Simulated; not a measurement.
# IrF4: one candidate structure

Aim: relax IrF4 from this start, SiF4 type (I-43m, No. 217), and see where it ends.

Program: an electronic-structure code. Level of theory: DFT PBE, scalar-relativistic, plane waves, PAW. These are calculated values, not measurements.

## (1) The system as given

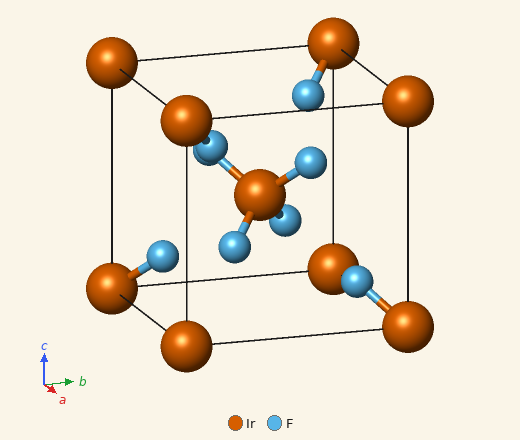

The starting structure, seen slightly off an axis (iridium orange, fluorine blue). Atoms on the faces are drawn again on the opposite ones. The cell drawn here is the conventional one.

Structure file:

```
CELL_PARAMETERS angstrom
-2.64340 2.64340 2.64340
2.64340 -2.64340 2.64340
2.64340 2.64340 -2.64340
ATOMIC_POSITIONS crystal
Ir 0.00000 0.00000 0.00000
F 0.34400 0.34400 0.34400
F 0.65600 0.00000 0.00000
F 0.00000 0.00000 0.65600
F 0.00000 0.65600 0.00000
```

## (2) Quick check of gap, pressure and forces

input.yaml reads:

```yaml
crystal:
  lattice:
    - [-2.6434028887, 2.6434028887, 2.6434028887]
    - [2.6434028887, -2.6434028887, 2.6434028887]
    - [2.6434028887, 2.6434028887, -2.6434028887]
  atoms:
    - { symbol: Ir, position: [0.0, 0.0, 0.0], spin: 1.0 }
    - { symbol: F, position: [0.344, 0.344, 0.344] }
    - { symbol: F, position: [0.656, 0.0, 0.0] }
    - { symbol: F, position: [0.0, 0.0, 0.656] }
    - { symbol: F, position: [0.0, 0.656, 0.0] }
basis:
  ecutwfc: 420
kpoints:
  mp_grid: { grid: [6, 6, 6] }
hamiltonian:
  xc: pbe
scf:
  occupations: { method: gaussian, width: 0.1 }
  lower_state_search: "off"
output:
  forces: true
  stress: true
  eigenvalues: true
  populations: true
magnetization:
  spin_polarized: true
```

Started as:

```console
$ dft run input.yaml --threads 1 --pin off --max-ram 2560MiB --backend cpu --events-out ev --progress --plain --runs-dir out
```

Log, shortened:

```text
Warning: RAYON_NUM_THREADS=1 ignored (pool sized by the plan → 1); use --threads N
[...]
Pseudopotentials: kind: paw
Pseudopotential: Ir, paw, valence charge 17, recommended cutoff 420 eV (normal), Ir.paw
Pseudopotential: F, paw, valence charge 7, recommended cutoff 420 eV (normal), F.paw
Functional definition: PBE
[...]
Crystal: 5 atoms, lattice volume = 73.884 Å³
Basis set: ecut = 420 eV, 1481 PW (Γ), exchange–correlation on 64×64×64 points (8 copies of the dense FFT grid, shifted against one another)
Bands: 28, of which v1, the nominal top of the filled ones, is band 23 counted from 1 (22 counted from 0)
Symmetry: 24 space group operations
Space group: I-43m (ITA 217), of the structure as read, at distance tolerance 4.2e-5 Å
Magnetic group: BNS 217.78 (UNI 1580), of the structure as read, at distance tolerance 4.2e-5 Å
k-points: 16 of 216 (time reversal used)
[...]
Starting moments: Σ|m| = 1 μB on 1 of 5 sites
[...]
SCF iter   1: F=—  HF=-15151.941261 eV  |F-HF|=—  |Δ(HF+E_count)|=         —  Δρ=6.29e-2 (↑3.91e-2 ↓6.29e-2)  dr2=5.04e0  dr2_m=1.97e-1  M=0.897 μB ∫|m|=0.897 μB  β_m=0.30  ethr=3.10e-3  ⟨swp⟩=5.7  Hψ=3935  notcnv=0
[...]
spin-set hold released at iteration 8 (site moments contracting): the magnetisation degrees of freedom join the quasi-Newton model from the next iteration; the mixer history was flushed
[...]
SCF iter  14: F=-15150.519844 eV  HF=-15150.519844 eV  |F-HF|=2.91e-11  |Δ(HF+E_count)|=   1.09e-8  Δρ=3.67e-7 (↑1.54e-7 ↓3.67e-7)  dr2=4.91e-11  dr2_m=3.90e-11  M=0.999 μB ∫|m|=1.001 μB  ethr=6.60e-11  ⟨swp⟩=2.0  Hψ=2653  notcnv=0
[...]
SCF converged after 14 iterations
Magnetization: 0.9992 μB (22.9996 up, 22.0004 down)
Absolute magnetization: 1.0018 μB (∫|ρ↑−ρ↓|, with the PAW one-centre terms)
Spin contamination: 0.0009 ħ² per cell (⟨S²⟩ above its minimum at these occupations)
Per-site moments (μB) at R_I (Å): [(0.2524803411106624, 0.6496903005397785), (0.05790716803160145, 0.6496903005397785), (0.0579071680316014, 0.6496903005397785), (0.057907168031601425, 0.6496903005397785), (0.057907168031601404, 0.6496903005397785)]
Free energy (F): -15150.519844 eV
[...]
E sigma→0 (E₀):  -15150.512104 eV
Entropy (-TS):   -0.015481 eV (-3.096 meV/atom)
Fermi energy:    8.706103 eV
[...]
--- Forces (eV/Å), atoms counted from 1 ---
  atom   1  Ir     0.00000000     0.00000000     0.00000000
  atom   2  F     13.71010330    13.71010330    13.71010330
  atom   3  F     13.71010330   -13.71010330   -13.71010330
  atom   4  F    -13.71010330   -13.71010330    13.71010330
  atom   5  F    -13.71010330    13.71010330   -13.71010330
[...]
--- Stress (GPa, compression-positive) ---
      108.500348       0.000000       0.000000
       -0.000000     108.500348       0.000000
        0.000000       0.000000     108.500348
  P = ⅓ Tr σ = 108.5003 GPa (1085.003 kbar)
--- Band table (eV; the first three rows and the last of 32) ---
[...]
--- Löwdin populations: 5 sites ---
  site symbol       q [e]    m [muB]
     0     Ir     15.0943     0.6168
     1      F      7.3981     0.0801
     2      F      7.3981     0.0801
     3      F      7.3981     0.0801
     4      F      7.3981     0.0801
  spilling = 0.006959 (of n_electrons = 45.000000)
```

It took 5 s on 1 thread of Intel Xeon 6975P-C (Granite Rapids), shared host; peak memory 0.42 GiB.

By site:

```
atom  moment in the atom's sphere (μB)  Löwdin electrons
 Ir1                              0.25             15.09
  F2                              0.06              7.40
  F3                              0.06              7.40
  F4                              0.06              7.40
  F5                              0.06              7.40
```

The Löwdin counts miss 0.31 of the 45 electrons, which the atomic orbitals do not span, so they are no charges.

From the probe: pressure 108.5 GPa, largest force 23.75 eV/Å, gap on this mesh none (metal). Stress or forces are large, so a loose relaxation on a coarse mesh comes first.

## (3) Rough relaxation on the coarse mesh

Changes to input.yaml since step 2:

```diff
@@ -6,3 +6,3 @@
   atoms:
-    - { symbol: Ir, position: [0.0, 0.0, 0.0], spin: 1.0 }
+    - { symbol: Ir, position: [0.0, 0.0, 0.0], spin: 0.28 }
     - { symbol: F, position: [0.344, 0.344, 0.344] }
@@ -27 +27,6 @@
   spin_polarized: true
+relax:
+  adjacent_minimum: "off"
+  f_tol: 0.04
+  max_steps: 70
+  cell: { stress_tol: 0.4 }
```

Started as:

```console
$ dft run input.yaml --threads 1 --pin off --max-ram 2560MiB --backend cpu --events-out ev --progress --plain --runs-dir out
```

Log:

```text
Warning: RAYON_NUM_THREADS=1 ignored (pool sized by the plan → 1); use --threads N
Engine: dft, x86_64-unknown-linux-gnu
[... 4 set-up lines as earlier in the session ...]
  parameter kappa = 0.804
  parameter beta = 0.06672455060314922
  exchange = pbe_x(kappa = kappa, mu = beta*pi^2/3)
  correlation = pbe_c(beta = beta)
Crystal: 5 atoms, lattice volume = 73.884 Å³
Basis set: ecut = 420 eV, 1481 PW (Γ), exchange–correlation on 64×64×64 points (8 copies of the dense FFT grid, shifted against one another)
Bands: 28, of which v1, the nominal top of the filled ones, is band 23 counted from 1 (22 counted from 0)
[... 2 set-up lines as earlier in the session ...]
Magnetic group: BNS 217.78 (UNI 1580), of the structure as read, at distance tolerance 4.2e-5 Å
k-points: 16 of 216 (time reversal used)
Non-local potential: Ir, projectors of the file, l = 0: 3, l = 1: 2, l = 2: 2, l = 3: 1
Non-local potential: F, projectors of the file, l = 0: 2, l = 1: 2, l = 2: 1
PAW form: soft (Blöchl's): semilocal exchange-correlation on the pseudo side does not see the compensation charge
PAW one-centre angular grid: Ir, 590 points (default); XC on 64 Gauss nodes
PAW one-centre angular grid: F, 110 points (default); XC on 64 Gauss nodes
Initial density: superposition of atomic densities (chi_scale 0.1, normalization cell, long waves kept (reshape's long-wave potential 0.02 eV rms))
Starting moments: Σ|m| = 0.28 μB on 1 of 5 sites
Initial wavefunctions: pseudopotential atomic-orbital guess
Functional: x = pbe(κ = 0.804, μ = 0.2195149727645171), c = pbe(β = 0.06672455060314922)
SCF iter   1: F=—  HF=-15151.989296 eV  |F-HF|=—  |Δ(HF+E_count)|=         —  Δρ=5.30e-2 (↑4.63e-2 ↓5.30e-2)  dr2=5.04e0  dr2_m=1.51e-2  M=0.269 μB ∫|m|=0.269 μB  β_m=0.30  ethr=3.10e-3  ⟨swp⟩=5.7  Hψ=3925  notcnv=0
preconditioner: auto → none  [metal: Δε(μ)=0.014 eV  Ē_g=16.449 eV  σ=0.100 eV  W_gap=0.08  n_scr=18 (ndim 8)  ℏωp=26.3 eV  f_vac=0.250  D(μ)=5.98/eV (n_scr^D=78)  sad-step TF]
SCF iter   2: F=—  HF=-15151.164496 eV  |F-HF|=—  |Δ(HF+E_count)|=   8.25e-1  Δρ=3.61e-2 (↑3.19e-2 ↓3.61e-2)  dr2=2.33e0  dr2_m=7.49e-3  M=0.287 μB ∫|m|=0.287 μB  β_m=0.30  ethr=3.10e-3  ⟨swp⟩=2.0  Hψ=1391  notcnv=0  defer=11
SCF iter   3: F=—  HF=-15150.469593 eV  |F-HF|=—  |Δ(HF+E_count)|=   6.95e-1  Δρ=8.41e-3 (↑7.30e-3 ↓8.41e-3)  dr2=7.80e-2  dr2_m=4.09e-3  M=0.281 μB ∫|m|=0.281 μB  β_m=0.30  ethr=3.10e-3  ⟨swp⟩=2.5  Hψ=1757  notcnv=0  defer=11
SCF iter   4: F=—  HF=-15150.476843 eV  |F-HF|=—  |Δ(HF+E_count)|=   7.25e-3  Δρ=4.76e-3 (↑4.28e-3 ↓4.76e-3)  dr2=1.96e-2  dr2_m=2.14e-3  M=0.302 μB ∫|m|=0.302 μB  β_m=0.30  ethr=1.73e-4  ⟨swp⟩=1.9  Hψ=1208  notcnv=0  defer=18
SCF iter   5: F=—  HF=-15150.485621 eV  |F-HF|=—  |Δ(HF+E_count)|=   8.78e-3  Δρ=1.73e-3 (↑1.29e-3 ↓1.73e-3)  dr2=4.35e-4  dr2_m=1.40e-3  M=0.332 μB ∫|m|=0.332 μB  β_m=1.00  ethr=4.35e-5  ⟨swp⟩=2.0  Hψ=1724  notcnv=0  defer=18
SCF iter   6: F=—  HF=-15150.488380 eV  |F-HF|=—  |Δ(HF+E_count)|=   2.76e-3  Δρ=1.95e-3 (↑1.95e-3 ↓1.92e-3)  dr2=1.18e-4  dr2_m=2.48e-3  M=0.439 μB ∫|m|=0.440 μB  β_m=1.00  ethr=9.67e-7  ⟨swp⟩=2.1  Hψ=1614  notcnv=0  defer=18
SCF iter   7: F=—  HF=-15150.492182 eV  |F-HF|=—  |Δ(HF+E_count)|=   3.80e-3  Δρ=2.71e-3 (↑2.71e-3 ↓2.60e-3)  dr2=1.36e-5  dr2_m=4.78e-3  M=0.587 μB ∫|m|=0.588 μB  β_m=1.00  ethr=2.62e-7  ⟨swp⟩=2.4  Hψ=1651  notcnv=0  defer=18
SCF iter   8: F=—  HF=-15150.498959 eV  |F-HF|=—  |Δ(HF+E_count)|=   6.78e-3  Δρ=3.47e-3 (↑3.47e-3 ↓3.41e-3)  dr2=7.91e-6  dr2_m=8.00e-3  M=0.779 μB ∫|m|=0.780 μB  β_m=1.00  ethr=3.03e-8  ⟨swp⟩=3.3  Hψ=2249  notcnv=0  defer=18
SCF iter   9: F=—  HF=-15150.508942 eV  |F-HF|=—  |Δ(HF+E_count)|=   9.98e-3  Δρ=3.13e-3 (↑3.13e-3 ↓3.01e-3)  dr2=3.05e-5  dr2_m=6.38e-3  M=0.949 μB ∫|m|=0.950 μB  β_m=1.00  ethr=1.76e-8  ⟨swp⟩=3.5  Hψ=2392  notcnv=0  defer=18
SCF iter  10: F=—  HF=-15150.515379 eV  |F-HF|=—  |Δ(HF+E_count)|=   6.44e-3  Δρ=1.14e-3 (↑1.14e-3 ↓8.58e-4)  dr2=2.50e-4  dr2_m=6.24e-4  M=0.996 μB ∫|m|=0.997 μB  β_m=1.00  ethr=1.76e-8  ⟨swp⟩=3.4  Hψ=2446  notcnv=0  defer=18
SCF iter  11: F=—  HF=-15150.517507 eV  |F-HF|=—  |Δ(HF+E_count)|=   2.13e-3  Δρ=3.57e-4 (↑3.57e-4 ↓2.94e-4)  dr2=2.28e-4  dr2_m=1.40e-5  M=0.999 μB ∫|m|=1.001 μB  β_m=0.30  ethr=1.76e-8  ⟨swp⟩=3.5  Hψ=2212  notcnv=0  defer=18
Mixer restart at iter 11: flushing history
spin-set hold released at iteration 11 (site moments contracting): the magnetisation degrees of freedom join the quasi-Newton model from the next iteration; the mixer history was flushed
SCF iter  12: F=—  HF=-15150.518646 eV  |F-HF|=—  |Δ(HF+E_count)|=   1.14e-3  Δρ=1.94e-4 (↑1.94e-4 ↓1.61e-4)  dr2=4.28e-5  dr2_m=9.20e-6  M=0.999 μB ∫|m|=1.001 μB  β_m=0.61  ethr=1.76e-8  ⟨swp⟩=2.1  Hψ=1663  notcnv=0  defer=18
SCF iter  13: F=—  HF=-15150.519854 eV  |F-HF|=—  |Δ(HF+E_count)|=   1.21e-3  Δρ=2.42e-4 (↑2.42e-4 ↓1.35e-4)  dr2=5.63e-5  dr2_m=3.53e-6  M=0.999 μB ∫|m|=1.001 μB  β_m=0.54  ethr=1.76e-8  ⟨swp⟩=2.5  Hψ=1806  notcnv=0  defer=18
SCF iter  14: F=—  HF=-15150.519845 eV  |F-HF|=—  |Δ(HF+E_count)|=   9.18e-6  Δρ=7.22e-5 (↑4.58e-5 ↓7.22e-5)  dr2=3.36e-6  dr2_m=1.68e-6  M=0.999 μB ∫|m|=1.001 μB  β_m=0.52  ethr=1.76e-8  ⟨swp⟩=2.0  Hψ=1488  notcnv=0  defer=18
SCF iter  15: F=—  HF=-15150.519844 eV  |F-HF|=—  |Δ(HF+E_count)|=   5.68e-7  Δρ=3.28e-5 (↑3.28e-5 ↓2.84e-5)  dr2=1.12e-7  dr2_m=6.14e-7  M=0.999 μB ∫|m|=1.001 μB  β_m=0.67  ethr=7.47e-9  ⟨swp⟩=2.0  Hψ=1368  notcnv=0  defer=18
iter 16 did not close the SCF: its close was put off for a magnetic moment that had not settled (scf_convergence_deferred on its scf_iter line)
SCF iter  16: F=-15150.519844 eV  HF=-15150.519844 eV  |F-HF|=7.98e-9  |Δ(HF+E_count)|=   2.00e-7  Δρ=7.41e-6 (↑7.41e-6 ↓6.30e-6)  dr2=2.15e-9  dr2_m=3.13e-8  M=0.999 μB ∫|m|=1.001 μB  β_m=0.84  ethr=2.22e-10  ⟨swp⟩=6.5  Hψ=3174  notcnv=0
iter 17 did not close the SCF: its close was put off until two iterations running show no level that it waits for move by more than its bar (scf_convergence_deferred on its scf_iter line)
SCF iter  17: F=-15150.519844 eV  HF=-15150.519844 eV  |F-HF|=8.91e-11  |Δ(HF+E_count)|=   1.14e-8  Δρ=8.18e-7 (↑8.18e-7 ↓7.43e-7)  dr2=2.71e-11  dr2_m=4.09e-10  M=0.999 μB ∫|m|=1.001 μB  β_m=0.92  ethr=4.77e-12  ⟨swp⟩=1.0  Hψ=2568  notcnv=0
SCF iter  18: F=-15150.519844 eV  HF=-15150.519844 eV  |F-HF|=3.64e-12  |Δ(HF+E_count)|=  1.42e-10  Δρ=6.66e-8 (↑6.40e-8 ↓6.66e-8)  dr2=2.52e-12  dr2_m=1.50e-12  M=0.999 μB ∫|m|=1.001 μB  ethr=1.00e-12  ⟨swp⟩=1.0  Hψ=2617  notcnv=0
SCF 1 converged in 18 iterations: F = -15150.519844 eV  dr2 = 2.52e-12
relax step   1: F+E_penalty+E_count = -15150.51984434 eV  Δ(F+E_penalty+E_count) = +0.000e0 eV  max|allowed force component| = 1.371e1 eV/Å  Δτ_max = 0.0000 Å  P = +108.500 GPa  Ω = 73.884 Å³  (18 SCF iters, accepted)
[... from here on, the SCF cycles and remarks between the steps are left out ...]
relax step   2: F+E_penalty+E_count = -15161.51246164 eV  Δ(F+E_penalty+E_count) = -1.099e1 eV  max|allowed force component| = 1.961e0 eV/Å  Δτ_max = 0.1948 Å  P = +15.503 GPa  Ω = 79.186 Å³  energy of the carried Pulay correction = -2.046e-2 eV  (9 SCF iters, dr2 threshold 5.00e-7 eV, accepted)
relax step   3: F+E_penalty+E_count = -15161.91402118 eV  Δ(F+E_penalty+E_count) = -4.016e-1 eV  max|allowed force component| = 9.877e-1 eV/Å  Δτ_max = 0.0264 Å  P = +6.492 GPa  Ω = 81.192 Å³  energy of the carried Pulay correction = -2.784e-2 eV  (7 SCF iters, dr2 threshold 5.00e-7 eV, accepted)
relax step   4: F+E_penalty+E_count = -15162.10895820 eV  Δ(F+E_penalty+E_count) = -1.949e-1 eV  max|allowed force component| = 3.203e-2 eV/Å  Δτ_max = 0.0579 Å  P = -1.875 GPa  Ω = 80.793 Å³  energy of the carried Pulay correction = -2.638e-2 eV  (9 SCF iters, dr2 threshold 5.00e-7 eV, accepted)
relax step   5: F+E_penalty+E_count = -15162.18156416 eV  Δ(F+E_penalty+E_count) = -7.261e-2 eV  max|allowed force component| = 6.763e-2 eV/Å  Δτ_max = 0.0461 Å  P = -0.185 GPa  Ω = 75.247 Å³  energy of the carried Pulay correction = -5.400e-3 eV  (8 SCF iters, dr2 threshold 5.00e-7 eV, accepted)
relax step   6: F+E_penalty+E_count = -15162.20580734 eV  Δ(F+E_penalty+E_count) = -2.424e-2 eV  max|allowed force component| = 5.158e-2 eV/Å  Δτ_max = 0.0324 Å  P = +0.362 GPa  Ω = 72.070 Å³  energy of the carried Pulay correction = +7.341e-3 eV  (8 SCF iters, dr2 threshold 2.86e-7 eV, accepted)
relax step   7: F+E_penalty+E_count = -15162.21269180 eV  Δ(F+E_penalty+E_count) = -6.884e-3 eV  max|allowed force component| = 1.153e-3 eV/Å  Δτ_max = 0.0180 Å  P = +0.052 GPa  Ω = 70.766 Å³  energy of the carried Pulay correction = +1.273e-2 eV  (8 SCF iters, dr2 threshold 1.66e-7 eV, accepted)
relax step   8: F+E_penalty+E_count = -15162.20265139 eV  Δ(F+E_penalty+E_count) = +1.004e-2 eV  max|allowed force component| = 7.732e-4 eV/Å  Δτ_max = 0.0000 Å  P = -0.205 GPa  Ω = 70.766 Å³  stress off target by 2.05e-1 GPa  SCF on the basis re-selected at this cell (its energy is not comparable with the rows above)  (6 SCF iters)
basis re-selected at this cell: Δ(F+E_penalty+E_count) = +1.004e-2 eV, ΔP = -0.257 GPa vs the last step (what re-selecting the basis moved, of the pressure what is left beyond the Pulay correction that the steps carried, after the strain that the cell walked since its last selection, with what the two solves' SCF thresholds leave and, on support functions, any second-order correction that the steps lacked; it is no measure of the basis error at this ecutwfc). This SCF's stress stands 2.05e-1 GPa from its target on what of the cell is left free (relax.cell.stress_tol is 4.00e-1 GPa) and its largest allowed force component is 7.73e-4 eV/Å (relax.f_tol is 4.00e-2 eV/Å): within both
SCF converged after 6 iterations
Magnetization: 0.9705 μB (22.9852 up, 22.0148 down)
Absolute magnetization: 0.9806 μB (∫|ρ↑−ρ↓|, with the PAW one-centre terms)
Spin contamination: 0.0037 ħ² per cell (⟨S²⟩ above its minimum at these occupations)
Per-site moments (μB) at R_I (Å): [(0.4786954437906295, 0.7930986443297258), (0.04772369109112833, 0.7930986443297259), (0.04772369109112849, 0.7930986443297258), (0.04772369109112819, 0.7930986443297258), (0.04772369109112844, 0.7930986443297258)]
Free energy (F): -15162.202651 eV
Harris-Foulkes:  -15162.202651 eV  (|F-HF|=4.00e-11)
Internal energy: -15162.185880 eV  (E = F + TS)
E sigma→0 (E₀):  -15162.194266 eV
Entropy (-TS):   -0.016772 eV (-3.354 meV/atom)
Fermi energy:    4.760090 eV
--- Per-component energies (eV) ---
  E_band       = -581.660976
  E_kinetic    = 1435.776219
  E_local      = -4765.997621  (includes V_loc(G=0)·N_el)
  E_nonlocal   = 368.315027
  E_hartree    = 1786.147776
  E_xc         = -579.326774
  E_vxc        = -698.532463  (∫ρ·V_xc dr)
  E_paw        = -10023.726006  (= ΣΔE_a)
  E_vpaw       = -493.526172  (= ΣTr[D̂ρ^β])
  E_aug_tail   = 0.008259  (compensation charges beyond the density's cutoff)
  E_ewald      = -3383.382760
  E_smearing   = -0.016772  (= −TS)
  E_closure    = 0.000000  (closes the sum)
  Σ components = -15162.202651   (vs F -15162.202651, Δ=0.00e0)
--- Forces (eV/Å), atoms counted from 1 ---
  atom   1  Ir    -0.00000000     0.00000000     0.00000000
  atom   2  F      0.00077318     0.00077318     0.00077318
  atom   3  F      0.00077318    -0.00077318    -0.00077318
  atom   4  F     -0.00077318    -0.00077318     0.00077318
  atom   5  F     -0.00077318     0.00077318    -0.00077318
  max |Σ_I F_I| component: 2.29e-17 eV/Å
--- Stress (GPa, compression-positive) ---
       -0.204889       0.000000       0.000000
       -0.000000      -0.204889       0.000000
        0.000000       0.000000      -0.204889
  P = ⅓ Tr σ = -0.2049 GPa (-2.049 kbar)
--- Band table (eV; the first three rows and the last of 32) ---
  k-point 0 ↑: bands = ["-88.9980", "-45.8835", "-45.8835", "-45.8835", "-18.9127", "-18.1647", "-18.1647", "-18.1647", "-1.4402", "-1.4402", "-1.4402", "-0.2084", "0.2641", "0.2641", "0.2641", "0.2980", "0.2980", "0.4839", "0.4839", "0.4839", "4.0226", "4.0226", "4.2369", "4.2369", "4.2369", "8.0696", "15.4605", "17.6388"]
[... 3 lines left out ...]
--- Relaxed structure (7 steps of the walk, 7 accepted, 1 SCFs on fresh bases) ---
  F+E_penalty+E_count = -15162.20265139 eV   max|allowed force component| = 7.732e-4 eV/Å   (the final SCF, on the basis selected at the relaxed cell)
  cell:  # Å, volume = 70.7659 Å³
    - [-2.6056816262708784, 2.6056816262708784, 2.6056816262708784]
    - [2.6056816262708784, -2.6056816262708784, 2.6056816262708784]
    - [2.6056816262708784, 2.6056816262708784, -2.6056816262708784]
  atoms:
    - { symbol: Ir, position: [7.218709761314199e-19, -1.4437419522628432e-18, -6.56246341937665e-20] }
    - { symbol: F, position: [0.4260114547087901, 0.4260114547087901, 0.4260114547087901] }
    - { symbol: F, position: [0.57398854529121, 0.0, 0.0] }
    - { symbol: F, position: [0.0, 0.0, 0.57398854529121] }
    - { symbol: F, position: [0.0, 0.57398854529121, 0.0] }
--- Löwdin populations: 5 sites ---
  site symbol       q [e]    m [muB]
     0     Ir     15.1809     0.7191
     1      F      7.4136     0.0580
     2      F      7.4136     0.0580
     3      F      7.4136     0.0580
     4      F      7.4136     0.0580
  spilling = 0.003664 (of n_electrons = 45.000000)
```

It took 30 s on 1 thread of Intel Xeon 6975P-C (Granite Rapids), shared host; peak memory 0.43 GiB.

Step by step:

| step | energy from step 1 (eV/cell) | largest force component (eV/Å) | pressure (GPa) | volume (Å³) |
| --- | --- | --- | --- | --- |
| 1 | 0.0000 | 13.7101 | 108.50 | 73.88 |
| 2 | -10.9926 | 1.9607 | 15.50 | 79.19 |
| 3 | -11.3942 | 0.9877 | 6.49 | 81.19 |
| 4 | -11.5891 | 0.0320 | -1.87 | 80.79 |
| 5 | -11.6617 | 0.0676 | -0.18 | 75.25 |
| 6 | -11.6860 | 0.0516 | 0.36 | 72.07 |
| 7 | -11.6928 | 0.0012 | 0.05 | 70.77 |
| 8 | -11.6828 | 0.0008 | -0.20 | 70.77 |

Step 1 is the start. Step 8 repeats the geometry before it on a plane-wave basis chosen anew for that cell, so its energy need not be comparable with the rows above.

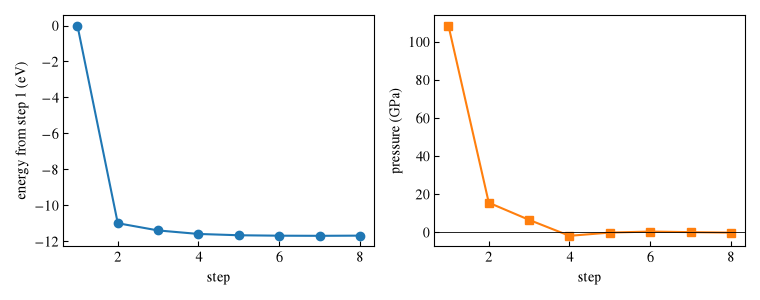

Energy and pressure along the relaxation.

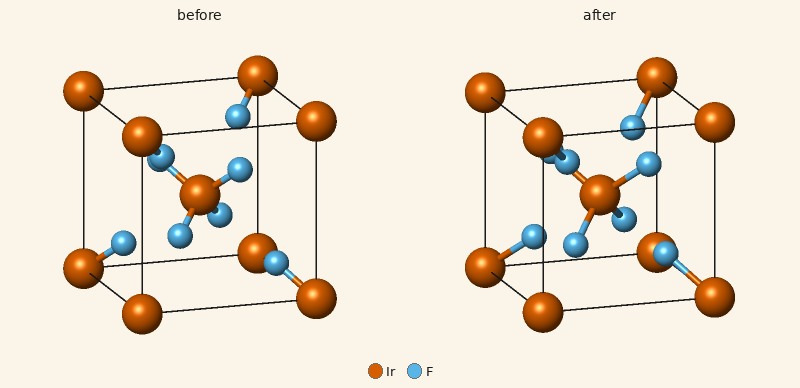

The structure before (left) and after (right) the relaxation, drawn at the same scale.

Lengths and angles in the start's conventional setting:

|  | before | after | change |
| --- | --- | --- | --- |
| a (Å) | 5.287 | 5.211 | -1.4 % |
| b (Å) | 5.287 | 5.211 | -1.4 % |
| c (Å) | 5.287 | 5.211 | -1.4 % |
| volume (Å³/atom) | 14.78 | 14.15 | -4.2 % |
| shortest distance (Å) | 1.575 | 1.923 | +22.1 % |
| space group (0.01 Å) | I-43m | I-43m | same |

The run keeps the 24 symmetry operations of the start, so it could not have lowered the symmetry.

Per atom:

```
atom  moment in the atom's sphere (μB)  Löwdin electrons
 Ir1                              0.48             15.18
  F2                              0.05              7.41
  F3                              0.05              7.41
  F4                              0.05              7.41
  F5                              0.05              7.41
```

The Löwdin counts miss 0.16 of the 45 electrons, which the atomic orbitals do not span, so they are no charges.

(Part 1 of 2 ends here.)
